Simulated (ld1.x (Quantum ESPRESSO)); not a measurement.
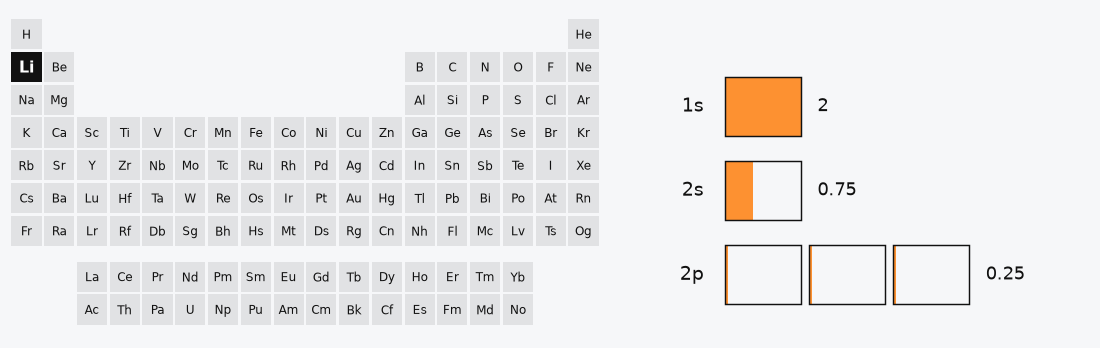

Left, the place of lithium in the periodic table; right, the valence shells of the reference configuration: a box for each of the 2l + 1 orbitals, shaded by the share of the shell that is filled, with the electron count at the right.

Pseudopotential generation for Li (part 1 of 2)

System: lithium (Li, Z = 3), core none, reference valence 1s2 2s0.75 2p0.25, valence charge 3.
Method: PAW potential, LDA (PZ), scalar-relativistic, made with ld1.x (Quantum ESPRESSO) 7.5.

### Key numbers

- outcome: generated, but the overlap operator is not positive, so unusable
- largest excitation error: -74 meV (all-electron minus pseudo) for 1s1 2s1 2p0, out of 5 test configurations
- lowest eigenvalue of the overlap operator S in a Bessel basis (separate test): -50 (d channel); it is negative, so in a basis up to 400 Ry S is not positive definite
- range over which the phases arctan(r u′/u) at the test radius agree within 0.05 rad (a looser test near the poles than one of phase shifts): s: over the whole range computed; p: up to about 0.2 Ry; d: up to about 1.3 Ry
- hardware: 1 CPU thread, shared host
- wall time: 1.2 s

### Remarks

The p and d channels couldn't be tested for ghost states or cutoffs, since the overlap operator isn't positive definite there.

### The input
```
 &input
   title='Li', zed=3., rel=1, dft='PZ', iswitch=3,
   config='[He] 2s0.75 2p0.25 3d-2',
   nld=3, rlderiv=5.15, eminld=-6.0, emaxld=5.0, deld=0.02
 /
 &inputp
   pseudotype=3, lpaw=.true., tm=.true., lloc=-1, rcloc=1.40,
   nlcc=.false.,
   which_augfun='BESSEL', rmatch_augfun=0.75,
   file_pseudopw='Li.UPF', file_wfcaegen='ae.wfc', file_wfcncgen='nc.wfc', file_beta='beta', file_chi='chi', file_wfcusgen='us.wfc'
 /
5
1S  1  0   2.00   0.00  0.90  1.10  0.0
2S  2  0   0.75   0.00  0.90  1.10  0.0
2P  2  1   0.25   0.00  3.60  4.75  0.0
2P  2  1   0.00   0.60  3.60  4.75  0.0
3D  3  2  -2.00   0.35  3.05  3.95  0.0
 &test
   configts(1)='1s2 2s0.75 2p0.25'
 /
```

### Input of the test run
```
 &input
   title='Li', zed=3., rel=1, dft='PZ', iswitch=2,
   config='[He] 2s0.75 2p0.25 3d-2'
 /
 &test
   file_pseudo='Li.UPF', nconf=8,
   configts(1)='1s2 2s0.75 2p0.25',
   configts(2)='1s2 2s1 2p0',
   configts(3)='1s2 2s0 2p0',
   configts(4)='1s2 2s0.5 2p0',
   configts(5)='1s1 2s1 2p0',
   configts(6)='1s2 2s0 2p1',
   configts(7)='1s2 2s0.75 2p0.25', lsdts(7)=1,
   configts(8)='1s2 2s1 2p0', lsdts(8)=1
 /
```

Command:
```bash
ld1.x < Li.in > Li.out
```

### Output
```
     Program LD1 v.7.5

     !!!!!!!!!!!!!!!!!!! WARNING !!!!!!!!!!!!!!!!!!!!!!!
     Message from routine ld1_readin:
     US requires at least two energies per channel 3D
     !!!!!!!!!!!!!!!!!!!!!!!!!!!!!!!!!!!!!!!!!!!!!!!!!!!
     --------------------------- All-electron run ----------------------------

     Li
     scalar relativistic calculation

     atomic number is  3.00
     dft =PZ   lsd =0 sic =0 latt =0  beta=0.20 tr2=1.0E-14
     Exchange-correlation= PZ
                           (   1   1   0   0   0   0   0)
     mesh =1017 r(mesh) =  99.62247 a.u. xmin = -7.00 dx = 0.01250
     1 Ry =  13.60569312 eV, c = 137.03599908

     n l     nl                  e(Ry)          e(Ha)          e(eV)
     1 0     1S 1( 2.00)        -3.7836        -1.8918       -51.4791
     2 0     2S 1( 0.75)        -0.2213        -0.1107        -3.0114
     2 1     2P 1( 0.25)        -0.0928        -0.0464        -1.2622

     final scf error:  3.3E-15 reached in  16 iterations

     Etot =     -14.637595 Ry,      -7.318797 Ha,    -199.154626 eV

     Ekin =      14.446810 Ry,       7.223405 Ha,     196.558860 eV
     Encl =     -33.709944 Ry,     -16.854972 Ha,    -458.647146 eV
     Eh   =       7.912104 Ry,       3.956052 Ha,     107.649662 eV
     Exc  =      -3.286566 Ry,      -1.643283 Ha,     -44.716002 eV

     normalization and overlap integrals

     s(1S/1S) =  1.000000  <r> =   0.5883  <r2> =    0.4757  r(max) =   0.3638
     s(2S/2S) =  1.000000  <r> =   3.9220  <r2> =   18.3781  r(max) =   3.1233
     s(2P/2P) =  1.000000  <r> =   5.0059  <r2> =   30.9600  r(max) =   3.8628

     ------------------------ End of All-electron run ------------------------

     --------------------- Generating PAW atomic setup --------------------

      Generating local potential from pseudized AE potential:
      Matching radius rcloc =   1.4000

      Local pseudo, rcloc= 1.386 Estimated cut-off energy=    12.21 Ry

      Computing core charge for PAW:
      Integrated core pseudo-charge :   0.00
      Wfc-us  1S rcutus= 1.107  Estimated cut-off energy=    41.39 Ry
      Wfc-us  2S rcutus= 1.107  Estimated cut-off energy=    88.46 Ry
      Wfc-us  2P rcutus= 4.718  Estimated cut-off energy=     3.43 Ry
      Wfc-us  2P rcutus= 4.718  Estimated cut-off energy=     7.43 Ry
      Wfc-us  3D rcutus= 3.961  Estimated cut-off energy=     6.89 Ry

     Required augmentation: BESSEL   radius:    0.750000
     Suggested rho cutoff for augmentation: 175.95 Ry

     Estimated PAW energy =  -14.637595 Ryd

     The PAW screened D coefficients
    -3.98202    -0.65996     0.00000     0.00000     0.00000
    -0.65996    -0.27193     0.00000     0.00000     0.00000
     0.00000     0.00000    -0.01464     0.02402     0.00000
     0.00000     0.00000     0.02402    -0.14337     0.00000
     0.00000     0.00000     0.00000     0.00000    -0.00098

     The PAW descreened D coefficients (US)
    -2.60642    -0.67002     0.00000     0.00000     0.00000
    -0.67002    -0.32697     0.00000     0.00000     0.00000
     0.00000     0.00000     0.37488    -0.44688     0.00000
     0.00000     0.00000    -0.44688    -1.68999     0.00000
     0.00000     0.00000     0.00000     0.00000    -0.01998

     ------------------- End of pseudopotential generation -------------------

     --------------------------- All-electron run ----------------------------

     Li
     scalar relativistic calculation

     atomic number is  3.00
     dft = SLA  PZ   NOGX NOGC   lsd =0 sic =0 latt =0  beta=0.20 tr2=1.0E-14
     Exchange-correlation=  SLA  PZ   NOGX NOGC
                           (   1   1   0   0   0   0   0)
     mesh =1017 r(mesh) =  99.62247 a.u. xmin = -7.00 dx = 0.01250
     1 Ry =  13.60569312 eV, c = 137.03599908

     n l     nl                  e(Ry)          e(Ha)          e(eV)
     1 0     1S 1( 2.00)        -3.7836        -1.8918       -51.4791
     2 0     2S 1( 0.75)        -0.2213        -0.1107        -3.0114
     2 1     2P 1( 0.25)        -0.0928        -0.0464        -1.2622

     final scf error:  3.3E-15 reached in  16 iterations

     Etot =     -14.637595 Ry,      -7.318797 Ha,    -199.154626 eV

     Ekin =      14.446810 Ry,       7.223405 Ha,     196.558860 eV
     Encl =     -33.709944 Ry,     -16.854972 Ha,    -458.647146 eV
     Eh   =       7.912104 Ry,       3.956052 Ha,     107.649662 eV
     Exc  =      -3.286566 Ry,      -1.643283 Ha,     -44.716002 eV

     normalization and overlap integrals

     s(1S/1S) =  1.000000  <r> =   0.5883  <r2> =    0.4757  r(max) =   0.3638
     s(2S/2S) =  1.000000  <r> =   3.9220  <r2> =   18.3781  r(max) =   3.1233
     s(2P/2P) =  1.000000  <r> =   5.0059  <r2> =   30.9600  r(max) =   3.8628

     ------------------------ End of All-electron run ------------------------

     Computing logarithmic derivative in   5.18182
     Computing logarithmic derivative in   5.18182
     Computing the partial wave expansion
     R is outside the sphere for l=    0 j= 0.00
     R is outside the sphere for l=    0 j= 0.00
     R is outside the sphere for l=    1 j= 0.00
     R is outside the sphere for l=    1 j= 0.00
     R is outside the sphere for l=    2 j= 0.00

     ---------------------- Testing the pseudopotential ----------------------

     Li
     scalar relativistic calculation

     atomic number is  3.00   valence charge is  3.00
     dft = SLA  PZ   NOGX NOGC   lsd =0 sic =0 latt =0  beta=0.20 tr2=1.0E-14
     mesh =1017 r(mesh) =  99.62247 xmin = -7.00 dx = 0.01250

     n l     nl             e AE (Ry)        e PS (Ry)    De AE-PS (Ry)
     1 0     1S   1( 2.00)       -3.78364       -3.78363       -0.00001
     2 0     2S   1( 0.75)       -0.22134       -0.22134       -0.00000
     2 1     2P   1( 0.25)       -0.09277       -0.09277        0.00000

     eps = 5.3E-16  iter =  4

     Etot =     -14.637595 Ry,      -7.318797 Ha,    -199.154626 eV
     Etotps =   -14.637591 Ry,      -7.318795 Ha,    -199.154570 eV

     Ekin =      14.446901 Ry,       7.223450 Ha,     196.560099 eV
     Encl =     -33.710048 Ry,     -16.855024 Ha,    -458.648564 eV
     Ehrt =       7.912133 Ry,       3.956066 Ha,     107.650050 eV
     Ecxc =      -3.286577 Ry,      -1.643288 Ha,     -44.716154 eV

     ---------------------- End of pseudopotential test ----------------------
```

### Output of the test run (extracts)
```
     ---------------------- Testing the pseudopotential ----------------------

     Li
     scalar relativistic calculation

     atomic number is  3.00   valence charge is  3.00
     dft =SLA  PZ   NOGX NOGC   lsd =0 sic =0 latt =0  beta=0.20 tr2=1.0E-14
     mesh =1017 r(mesh) =  99.62247 xmin = -7.00 dx = 0.01250

     n l     nl             e AE (Ry)        e PS (Ry)    De AE-PS (Ry)
     1 0     1S   1( 2.00)       -3.78364       -3.78363       -0.00001
     2 0     2S   1( 0.75)       -0.22134       -0.22134       -0.00000
     2 1     2P   1( 0.25)       -0.09277       -0.09277        0.00000

     eps = 5.3E-16  iter =  4

     Etot =     -14.637595 Ry,      -7.318797 Ha,    -199.154626 eV
     Etotps =   -14.637591 Ry,      -7.318795 Ha,    -199.154570 eV

     Ekin =      14.446901 Ry,       7.223450 Ha,     196.560099 eV
     Encl =     -33.710048 Ry,     -16.855024 Ha,    -458.648564 eV
     Ehrt =       7.912133 Ry,       3.956066 Ha,     107.650050 eV
     Ecxc =      -3.286577 Ry,      -1.643288 Ha,     -44.716154 eV

     ---------------------- End of pseudopotential test ----------------------

     ---------------------- Testing the pseudopotential ----------------------

     Li
     scalar relativistic calculation

     atomic number is  3.00   valence charge is  3.00
     dft =SLA  PZ   NOGX NOGC   lsd =0 sic =0 latt =0  beta=0.20 tr2=1.0E-14
     mesh =1017 r(mesh) =  99.62247 xmin = -7.00 dx = 0.01250

     n l     nl             e AE (Ry)        e PS (Ry)    De AE-PS (Ry)
     1 0     1S   1( 2.00)       -3.75588       -3.75526       -0.00062
     2 0     2S   1( 1.00)       -0.21144       -0.21158        0.00014
     2 1     2P   1( 0.00)       -0.08292       -0.08250       -0.00042

     eps = 1.2E-15  iter =  6

     Etot =     -14.669720 Ry,      -7.334860 Ha,    -199.591708 eV
     Etotps =   -14.669781 Ry,      -7.334890 Ha,    -199.592532 eV
     dEtot_ae =      -0.032125 Ry
     dEtot_ps =      -0.032190 Ry,   Delta E=       0.000065 Ry

     Ekin =      14.492458 Ry,       7.246229 Ha,     197.179939 eV
     Encl =     -33.842300 Ry,     -16.921150 Ha,    -460.447943 eV
     Ehrt =       7.984039 Ry,       3.992020 Ha,     108.628390 eV
     Ecxc =      -3.303979 Ry,      -1.651989 Ha,     -44.952919 eV

     ---------------------- End of pseudopotential test ----------------------

     ---------------------- Testing the pseudopotential ----------------------

     Li
     scalar relativistic calculation

     atomic number is  3.00   valence charge is  3.00
     dft =SLA  PZ   NOGX NOGC   lsd =0 sic =0 latt =0  beta=0.20 tr2=1.0E-14
     mesh =1017 r(mesh) =  99.62247 xmin = -7.00 dx = 0.01250

     n l     nl             e AE (Ry)        e PS (Ry)    De AE-PS (Ry)
     1 0     1S   1( 2.00)       -4.37964       -4.37822       -0.00142
     2 0     2S   1( 0.00)       -0.47992       -0.47954       -0.00038
     2 1     2P   1( 0.00)       -0.33591       -0.31876       -0.01715  !

     eps = 7.7E-15  iter =  5

     Etot =     -14.284634 Ry,      -7.142317 Ha,    -194.352341 eV
     Etotps =   -14.284664 Ry,      -7.142332 Ha,    -194.352758 eV
     dEtot_ae =       0.352961 Ry
     dEtot_ps =       0.352927 Ry,   Delta E=       0.000035 Ry

     Ekin =      14.131068 Ry,       7.065534 Ha,     192.262974 eV
     Encl =     -31.846528 Ry,     -15.923264 Ha,    -433.294087 eV
     Ehrt =       6.491089 Ry,       3.245544 Ha,      88.315764 eV
     Ecxc =      -3.060293 Ry,      -1.530147 Ha,     -41.637409 eV

     ---------------------- End of pseudopotential test ----------------------

     ---------------------- Testing the pseudopotential ----------------------

     Li
     scalar relativistic calculation

     atomic number is  3.00   valence charge is  3.00
     dft =SLA  PZ   NOGX NOGC   lsd =0 sic =0 latt =0  beta=0.20 tr2=1.0E-14
     mesh =1017 r(mesh) =  99.62247 xmin = -7.00 dx = 0.01250

     n l     nl             e AE (Ry)        e PS (Ry)    De AE-PS (Ry)
     1 0     1S   1( 2.00)       -4.04129       -4.04051       -0.00078
     2 0     2S   1( 0.50)       -0.39112       -0.39120        0.00007
     2 1     2P   1( 0.00)       -0.24726       -0.24598       -0.00128

     eps = 1.7E-15  iter =  9

     Etot =     -14.519452 Ry,      -7.259726 Ha,    -197.547213 eV
     Etotps =   -14.519453 Ry,      -7.259726 Ha,    -197.547219 eV
     dEtot_ae =       0.118143 Ry
     dEtot_ps =       0.118138 Ry,   Delta E=       0.000005 Ry

     Ekin =      14.354169 Ry,       7.177085 Ha,     195.298422 eV
     Encl =     -32.938205 Ry,     -16.469103 Ha,    -448.147115 eV
     Ehrt =       7.240688 Ry,       3.620344 Ha,      98.514582 eV
     Ecxc =      -3.176105 Ry,      -1.588052 Ha,     -43.213109 eV

     ---------------------- End of pseudopotential test ----------------------

     ---------------------- Testing the pseudopotential ----------------------

     Li
     scalar relativistic calculation

     atomic number is  3.00   valence charge is  3.00
     dft =SLA  PZ   NOGX NOGC   lsd =0 sic =0 latt =0  beta=0.20 tr2=1.0E-14
     mesh =1017 r(mesh) =  99.62247 xmin = -7.00 dx = 0.01250

     n l     nl             e AE (Ry)        e PS (Ry)    De AE-PS (Ry)
     1 0     1S   1( 1.00)       -6.22139       -6.23136        0.00997  !
     2 0     2S   1( 1.00)       -0.90433       -0.90258       -0.00175
     2 1     2P   1( 0.00)       -0.74658       -0.77552        0.02894  !

     eps = 7.3E-15  iter =  9

     Etot =      -9.717575 Ry,      -4.858788 Ha,    -132.214345 eV
     Etotps =    -9.712096 Ry,      -4.856048 Ha,    -132.139793 eV
     dEtot_ae =       4.920020 Ry
     dEtot_ps =       4.925495 Ry,   Delta E=      -0.005475 Ry

     Ekin =       9.416487 Ry,       4.708244 Ha,     128.117838 eV
     Encl =     -20.516828 Ry,     -10.258414 Ha,    -279.145666 eV
     Ehrt =       3.115701 Ry,       1.557851 Ha,      42.391272 eV
     Ecxc =      -1.727456 Ry,      -0.863728 Ha,     -23.503238 eV

     ---------------------- End of pseudopotential test ----------------------
```

(Continued in part 2.)
